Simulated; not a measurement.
# States layer by layer in O/Al(110)

The density of states of O/Al(110), projected onto the atoms of each layer (PBE, 4 × 5 k-points in the plane). Symbols along the top name the layers, the dashed line is the Fermi level. The brightest or darkest 1 % of values share one colour.

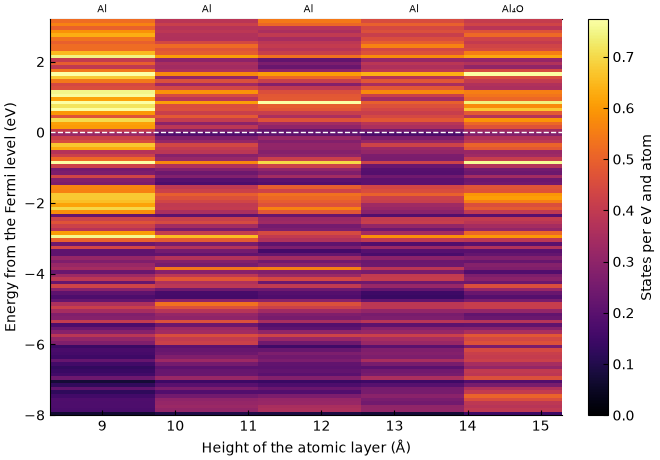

Within 1 eV of the Fermi level the Al layer at 9.0 Å has the most states, 0.57 per eV and atom, and the Al layer at 13.3 Å the fewest, 0.35. There is one O atom to 46.4 Å² of surface. O sits on the upper face alone. The lower face is bare. Only some of the empty bands were computed, so the map stops below the last of them and may lack states near its top.

Measured cost: 5.3 min on 4 threads of Arm Neoverse N1, shared host (relaxation of atoms and DOS, PBE, Al20O, 21 atoms, k-mesh 4×5×1, cutoff 420 eV).
